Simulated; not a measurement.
## Run report: BH$_{3}$Cl$_{2}$O, geometry relaxation

- system: BH$_{3}$Cl$_{2}$O
- method: RKS PBE/def2-SVP

The input holds or restrains some coordinates. It belongs to a series of runs on one base structure; here: pulled along the bonds that form and break, towards end A.

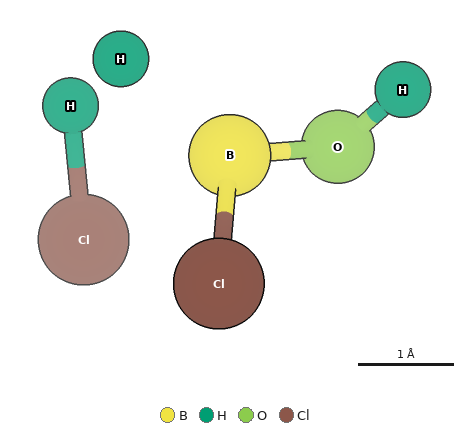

*The starting structure (ball-and-stick view, seen at a tilt).*

Bond lengths as drawn: B–Cl 1.86 Å, B–O 1.41 Å, Cl–H 1.53 Å and H–O 1.01 Å.

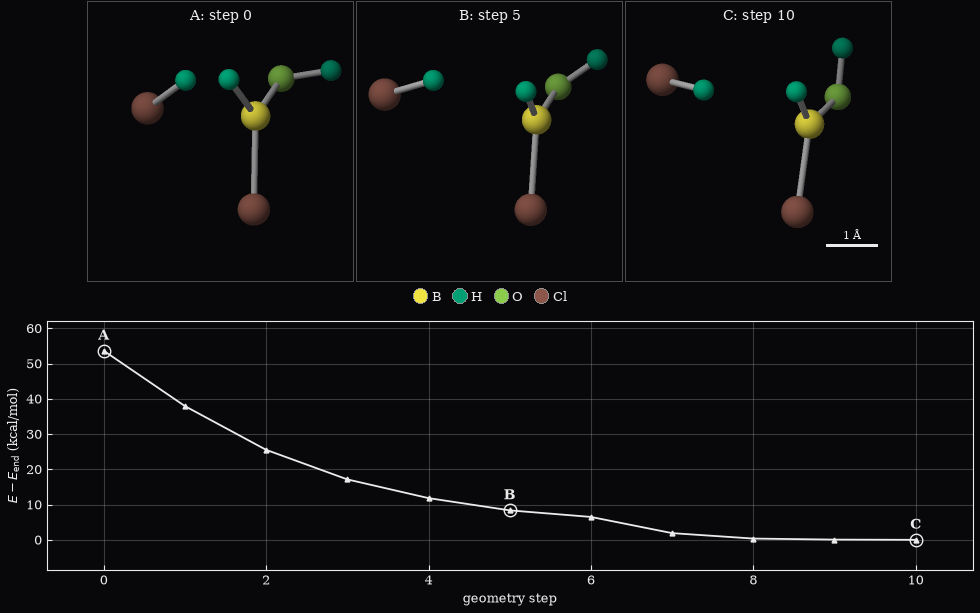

*Frames of the restrained relaxation (ball-and-stick view, seen at a tilt) above the curves, on which the letters mark them (the first geometry is step 0 here and step 1 in the log).*

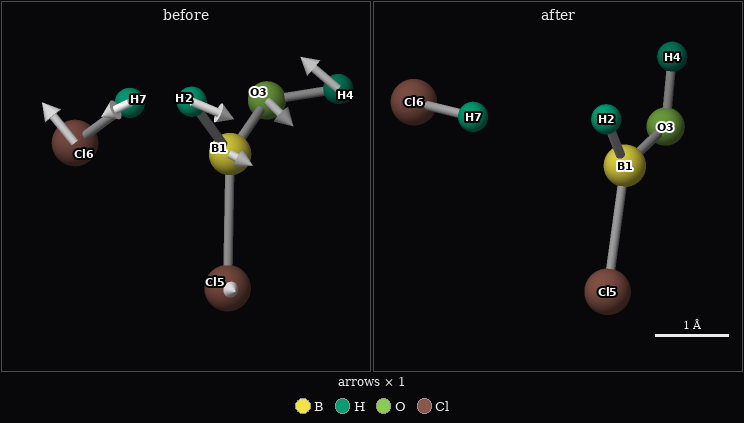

*Before (left) and after (right) the restrained relaxation, at one scale (ball-and-stick view, seen at a tilt). The white arrows give the displacements, at true length.*

Over 10 geometry steps the energy falls by 53.6 kcal/mol. Largest force component: 3.4 eV/Å at the start, 0.88 eV/Å at the end. The largest move after the best rigid fit is that of Cl6, 0.73 Å. By element the largest moves are Cl 0.73 Å, H 0.69 Å, O 0.52 Å, B 0.37 Å. Distances before and after: B1–H2 1.540 → 1.203 Å, Cl6–H7 1.527 → 1.337 Å, B1–Cl5 1.860 → 1.764 Å, B1–O3 1.410 → 1.351 Å. Among the angles that change: B1–O3–H4 109.5° → 112.6°, H2–B1–O3 120.0° → 122.7°. (Atoms are counted from 1 in the order of the input.)

The input and output of the run follow.

## Input
```yaml
crystal:
  periodic: [false, false, false]
  atoms:
    - { symbol: B, position_ang: [0.0, 0.0, 0.0] }
    - { symbol: H, position_ang: [0.0, 0.0, 1.54] }
    - { symbol: O, position_ang: [1.2211, 0.0, -0.705] }
    - { symbol: H, position_ang: [1.5209, -0.9519, -0.8599] }
    - { symbol: Cl, position_ang: [-1.6108, 0.0, -0.93] }
    - { symbol: Cl, position_ang: [-0.2702, 2.0319, 0.6811] }
    - { symbol: H, position_ang: [-0.1156, 0.8691, 1.6586] }
basis:
  gaussian: { orbitals: def2-SVP }
hamiltonian:
  xc: pbe
relax:
  f_tol: 0.15
  max_steps: 25
  restrain:
    - { distance: [0, 5], at: 3.06, k: 30.0 }
    - { distance: [6, 1], at: 1.86, k: 30.0 }
    - { distance: [0, 1], at: 1.19, k: 30.0 }
    - { distance: [6, 5], at: 1.37, k: 30.0 }
```

Launch command:
```bash
dft run input.yaml --threads 1 --pin off --max-ram 2048MiB --backend cpu --events-out ev --progress --plain --runs-dir out
```

## Log
```
The last accepted step is kept in [file] (removed where the run ends without a failure and the disk answers)
Engine: dft, x86_64-unknown-linux-gnu
Functional definition: PBE
  parameter kappa = 0.804
  parameter beta = 0.06672455060314922
  exchange = pbe_x(kappa = kappa, mu = beta*pi^2/3)
  correlation = pbe_c(beta = beta)
861 factors; their error is unknown
mean field evaluation 1: about -27789.7223 eV, gradient 4.8e1 eV
mean field evaluation 2: about -27752.9501 eV, gradient 1.4e2 eV
mean field evaluation 4: about -27793.8460 eV, gradient 6.0e0 eV
mean field evaluation 8: about -27793.9484 eV, gradient 8.5e-2 eV
mean field evaluation 16: about -27793.9139 eV, gradient 1.4e-5 eV
mean field -27793.91393593 eV, -1021.4074977538 hartree, gradient 1.4e-5 eV, S^2 0.000000; 0 other end points of the search recorded, 0 dependent functions left out
the calculation of the forces begins
reference -27793.91396315 eV, -1021.4074987542 hartree; 25, 25 occupied and 54, 54 virtual orbitals, 861 factors
relax step   1: F+E_penalty+E_count = -27793.91393593 eV  Δ(F+E_penalty+E_count) = +0.000e0 eV  max|allowed force component| = 3.415e0 eV/Å  E_restraint = 28.62437459 eV  max|allowed force component, restraints' pulls added| = 3.354e1 eV/Å  Δτ_max = 0.0000 Å  (28 SCF iters, accepted)
  distance B 0 - Cl 5 = 2.1600 Å
  distance H 6 - H 1 = 0.8847 Å
  distance B 0 - H 1 = 1.5400 Å
  distance H 6 - Cl 5 = 1.5269 Å
these checks for a lower state are left out or cut short: starts, cluster_reference, orbital_swaps, neighbouring_geometries, increment
861 factors; their error is unknown
mean field -27794.59481177 eV, -1021.4325194796 hartree, gradient 1.3e-5 eV, S^2 0.000000; 0 other end points of the search recorded, 0 dependent functions left out
[... from here on the field's lines of each further geometry are left out, up to the last ...]
relax step   2: F+E_penalty+E_count = -27794.59481177 eV  Δ(F+E_penalty+E_count) = -6.809e-1 eV  max|allowed force component| = 2.026e0 eV/Å  E_restraint = 12.81728951 eV  max|allowed force component, restraints' pulls added| = 2.247e1 eV/Å  Δτ_max = 0.1950 Å  (34 SCF iters, accepted)
relax step   3: F+E_penalty+E_count = -27795.13271057 eV  Δ(F+E_penalty+E_count) = -5.379e-1 eV  max|allowed force component| = 2.198e0 eV/Å  E_restraint = 2.92401493 eV  max|allowed force component, restraints' pulls added| = 9.907e0 eV/Å  Δτ_max = 0.1950 Å  (30 SCF iters, accepted)
relax step   4: F+E_penalty+E_count = -27795.49622922 eV  Δ(F+E_penalty+E_count) = -3.635e-1 eV  max|allowed force component| = 2.040e0 eV/Å  E_restraint = 0.10675097 eV  max|allowed force component, restraints' pulls added| = 2.399e0 eV/Å  Δτ_max = 0.1943 Å  (27 SCF iters, accepted)
relax step   5: F+E_penalty+E_count = -27795.72640351 eV  Δ(F+E_penalty+E_count) = -2.302e-1 eV  max|allowed force component| = 1.235e0 eV/Å  E_restraint = 0.02235038 eV  max|allowed force component, restraints' pulls added| = 9.751e-1 eV/Å  Δτ_max = 0.1947 Å  (30 SCF iters, accepted)
relax step   6: F+E_penalty+E_count = -27795.87703833 eV  Δ(F+E_penalty+E_count) = -1.506e-1 eV  max|allowed force component| = 1.182e0 eV/Å  E_restraint = 0.01416978 eV  max|allowed force component, restraints' pulls added| = 1.014e0 eV/Å  Δτ_max = 0.1998 Å  (32 SCF iters, accepted)
relax step   7: F+E_penalty+E_count = -27795.95789384 eV  Δ(F+E_penalty+E_count) = -8.086e-2 eV  max|allowed force component| = 1.548e0 eV/Å  E_restraint = 0.01941678 eV  max|allowed force component, restraints' pulls added| = 1.548e0 eV/Å  Δτ_max = 0.1445 Å  (32 SCF iters, accepted)
relax step   8: F+E_penalty+E_count = -27796.15716617 eV  Δ(F+E_penalty+E_count) = -1.993e-1 eV  max|allowed force component| = 1.034e0 eV/Å  E_restraint = 0.01738937 eV  max|allowed force component, restraints' pulls added| = 6.027e-1 eV/Å  Δτ_max = 0.2000 Å  (31 SCF iters, accepted)
relax step   9: F+E_penalty+E_count = -27796.22393970 eV  Δ(F+E_penalty+E_count) = -6.677e-2 eV  max|allowed force component| = 9.425e-1 eV/Å  E_restraint = 0.01753555 eV  max|allowed force component, restraints' pulls added| = 1.595e-1 eV/Å  Δτ_max = 0.2000 Å  (31 SCF iters, accepted)
relax step  10: F+E_penalty+E_count = -27796.23681184 eV  Δ(F+E_penalty+E_count) = -1.287e-2 eV  max|allowed force component| = 9.001e-1 eV/Å  E_restraint = 0.01958757 eV  max|allowed force component, restraints' pulls added| = 1.752e-1 eV/Å  Δτ_max = 0.1415 Å  (27 SCF iters, accepted)
the calculation of the forces begins
reference -27796.23955003 eV, -1021.4929624959 hartree; 25, 25 occupied and 54, 54 virtual orbitals, 861 factors
relax step  11: F+E_penalty+E_count = -27796.23952188 eV  Δ(F+E_penalty+E_count) = -2.710e-3 eV  max|allowed force component| = 8.802e-1 eV/Å  E_restraint = 0.01978867 eV  max|allowed force component, restraints' pulls added| = 5.714e-2 eV/Å  Δτ_max = 0.0529 Å  (25 SCF iters, accepted)
  distance B 0 - Cl 5 = 3.0670 Å
  distance H 6 - H 1 = 1.8614 Å
  distance B 0 - H 1 = 1.2034 Å
  distance H 6 - Cl 5 = 1.3370 Å
861 factors; their error is unknown
mean field evaluation 96: about -27770.0944 eV, gradient 1.1e2 eV
mean field -27796.23952188 eV, -1021.4929614614 hartree, gradient 1.8e-5 eV, S^2 0.000000; 1 other end points of the search recorded, 0 dependent functions left out
the calculation of the forces begins
reference -27796.23955003 eV, -1021.4929624959 hartree; 25, 25 occupied and 54, 54 virtual orbitals, 861 factors
Total energy: -27796.23955003 eV, -1021.4929624959 hartree
Atom 0 at    -0.104535    -0.332383    -0.114512 Å, force     0.014753    -0.155200    -0.482009 eV/Å
Atom 1 at    -0.022721    -0.482665     1.076697 Å, force    -0.004025    -0.072599     0.386197 eV/Å
Atom 2 at     0.971491    -0.367912    -0.931360 Å, force    -0.027392     0.014899    -0.004684 eV/Å
Atom 3 at     1.810362    -0.442981    -0.441406 Å, force    -0.007335    -0.000477     0.002604 eV/Å
Atom 4 at    -1.705836    -0.198241    -0.841222 Å, force    -0.003240    -0.020039    -0.004671 eV/Å
Atom 5 at     0.114180     2.478127     1.093679 Å, force    -0.282298    -0.646746     0.410279 eV/Å
Atom 6 at    -0.317540     1.295156     1.542925 Å, force     0.309537     0.880162    -0.307716 eV/Å
Dipole moment:     0.360409    -0.229403     0.300310 e Å
```

## Trajectory as extended XYZ (Å, eV, eV/Å), 11 frames, from step=1 to step=11
```
7
Properties=species:S:1:pos:R:3:forces:R:3 step=1 energy=-27793.91394
B     0.0000    0.0000    0.0000   -0.0960   2.4546  -0.6311
H     0.0000    0.0000    1.5400    0.2831  -3.4146  -1.1068
O     1.2211    0.0000   -0.7050   -0.9434  -2.0336   1.2709
H     1.5209   -0.9519   -0.8599   -0.3242   1.3320   0.1071
Cl   -1.6108    0.0000   -0.9300    0.8470  -1.2873   0.7546
Cl   -0.2702    2.0319    0.6811    0.4265   1.7325  -0.1124
H    -0.1156    0.8691    1.6586   -0.1931   1.2164  -0.2822
7
Properties=species:S:1:pos:R:3:forces:R:3 step=2 energy=-27794.59481
B     0.0103   -0.1216    0.0127   -0.2608   1.7284   0.2769
H     0.0206   -0.1690    1.4450   -0.1056  -1.1900  -2.0262
O     1.2135   -0.0169   -0.6927   -1.0086  -1.5966   0.8361
H     1.5239   -0.9463   -0.8626    0.0738   0.7753   0.0140
Cl   -1.6010   -0.0137   -0.9212    1.0981  -0.9863   0.8496
Cl   -0.2843    2.1843    0.7459    0.4236  -0.2554   1.4447
H    -0.1376    1.0324    1.6578   -0.2205   1.5246  -1.3951
7
Properties=species:S:1:pos:R:3:forces:R:3 step=3 energy=-27795.13271
B     0.0235   -0.2716    0.0269   -0.5704   2.1981  -0.4431
H     0.0335   -0.3130    1.3142   -0.2235  -0.8783  -1.1792
O     1.1978   -0.0365   -0.6854   -1.0272  -1.4017   0.6217
H     1.5319   -0.9411   -0.8644    0.5546   0.2137  -0.1942
Cl   -1.5822   -0.0250   -0.9071    1.1696  -0.9708   0.8831
Cl   -0.2973    2.3159    0.8298    0.3078  -0.7090   1.4163
H    -0.1618    1.2203    1.6708   -0.2109   1.5480  -1.1046
7
Properties=species:S:1:pos:R:3:forces:R:3 step=4 energy=-27795.49623
B     0.0207   -0.3392   -0.0035   -0.4975   2.0399  -1.4324
H     0.0150   -0.4015    1.1890   -0.1854  -0.7564   0.5987
O     1.1838   -0.0849   -0.7046   -0.7388  -1.0466   0.2559
H     1.5655   -0.9672   -0.8645    0.6727   0.0295  -0.1572
Cl   -1.5567   -0.0893   -0.8885    0.7025  -0.6412   0.5489
Cl   -0.3077    2.4662    0.9526    0.1701  -0.5475   0.7668
H    -0.1751    1.3651    1.7042   -0.1237   0.9223  -0.5807
7
Properties=species:S:1:pos:R:3:forces:R:3 step=5 energy=-27795.72640
B     0.0116   -0.2250   -0.0366    0.1530   0.0528  -0.9757
H     0.0013   -0.4359    1.1696   -0.0536  -0.0311  -0.0279
O     1.1813   -0.1305   -0.7754   -0.8508  -0.6631   0.3943
H     1.5957   -1.0211   -0.8180    0.2210   0.4892   0.1278
Cl   -1.5671   -0.1979   -0.8994    0.4936   0.0570   0.4058
Cl   -0.2994    2.5966    1.0969    0.1647  -1.1397   0.5970
H    -0.1781    1.3629    1.6477   -0.1279   1.2349  -0.5215
7
Properties=species:S:1:pos:R:3:forces:R:3 step=6 energy=-27795.87704
B    -0.0299   -0.2433   -0.0770    0.0456   0.1093  -0.9987
H    -0.0156   -0.4487    1.1181   -0.0004  -0.1757   0.2092
O     1.1145   -0.1459   -0.8392   -1.0136  -0.3938   0.1639
H     1.6762   -0.9204   -0.6653    0.4854   0.2025   0.2487
Cl   -1.6259   -0.2132   -0.8900    0.4643   0.1350   0.2979
Cl   -0.2350    2.5780    1.0984    0.1207  -1.0589   0.5721
H    -0.1388    1.3427    1.6398   -0.1020   1.1817  -0.4932
7
Properties=species:S:1:pos:R:3:forces:R:3 step=7 energy=-27795.95789
B    -0.0515   -0.2334   -0.1108    0.1420  -0.2531  -1.1748
H    -0.0152   -0.4543    1.0721    0.0823  -0.0972   0.4169
O     1.0684   -0.1969   -0.9139    0.2639  -1.5479   0.9707
H     1.7463   -0.8651   -0.5517   -0.9138   1.5440  -0.4564
Cl   -1.6658   -0.2206   -0.8718    0.4101   0.2401   0.1758
Cl   -0.2016    2.5876    1.1287    0.0947  -1.1389   0.5548
H    -0.1353    1.3317    1.6322   -0.0792   1.2530  -0.4870
7
Properties=species:S:1:pos:R:3:forces:R:3 step=8 energy=-27796.15717
B    -0.0750   -0.2782   -0.1173   -0.1862  -0.1121  -0.7785
H    -0.0117   -0.5015    1.0640    0.0528  -0.0973   0.4152
O     1.0169   -0.2710   -0.9265    0.2092  -0.6027   0.4921
H     1.7756   -0.6937   -0.4529   -0.3107   0.5630  -0.3168
Cl   -1.6837   -0.1456   -0.8488    0.2155   0.0774   0.0739
Cl   -0.1705    2.5461    1.0930    0.1003  -0.8619   0.4791
H    -0.1061    1.2930    1.5733   -0.0810   1.0337  -0.3652
7
Properties=species:S:1:pos:R:3:forces:R:3 step=9 energy=-27796.22394
B    -0.0709   -0.3018   -0.1062   -0.0627  -0.2705  -0.5395
H     0.0196   -0.4690    1.0805    0.0168  -0.0394   0.4358
O     0.9832   -0.4006   -0.9431    0.0840   0.0106  -0.1031
H     1.8325   -0.5786   -0.4999   -0.0634   0.0649   0.0740
Cl   -1.6721   -0.1140   -0.8239   -0.0116   0.0091   0.0289
Cl   -0.0410    2.5171    1.0988   -0.1554  -0.7172   0.4487
H    -0.3059    1.2960    1.5787    0.1924   0.9425  -0.3449
7
Properties=species:S:1:pos:R:3:forces:R:3 step=10 energy=-27796.23681
B    -0.0867   -0.3262   -0.1159   -0.0558  -0.1557  -0.3325
H    -0.0099   -0.4630    1.0784    0.0641  -0.0980   0.3421
O     0.9783   -0.3809   -0.9422    0.0493  -0.0129  -0.0617
H     1.8243   -0.4853   -0.4699   -0.0341   0.0258   0.0209
Cl   -1.6950   -0.1790   -0.8207   -0.0537  -0.0075  -0.0683
Cl    0.0954    2.4802    1.1062   -0.3066  -0.6519   0.4132
H    -0.3611    1.3034    1.5488    0.3368   0.9001  -0.3137
7
Properties=species:S:1:pos:R:3:forces:R:3 step=11 energy=-27796.23952
B    -0.1045   -0.3324   -0.1145    0.0148  -0.1552  -0.4820
H    -0.0227   -0.4827    1.0767   -0.0040  -0.0726   0.3862
O     0.9715   -0.3679   -0.9314   -0.0274   0.0149  -0.0047
H     1.8104   -0.4430   -0.4414   -0.0073  -0.0005   0.0026
Cl   -1.7058   -0.1982   -0.8412   -0.0032  -0.0200  -0.0047
Cl    0.1142    2.4781    1.0937   -0.2823  -0.6467   0.4103
H    -0.3175    1.2952    1.5429    0.3095   0.8802  -0.3077
```

## Key numbers

```csv
quantity,value
outcome,converged under the restraints of the input
total energy,−27796.2396 eV
mean-field energy,−27796.2396 eV
"largest force (length of the vector) at the end, held atoms and coordinates included",0.982 eV/Å
hardware,"1 thread of Intel Xeon @ 2.90GHz (Ice Lake), 32 GiB of memory available, shared host"
wall time,21 s
peak memory,0.15 GiB
```
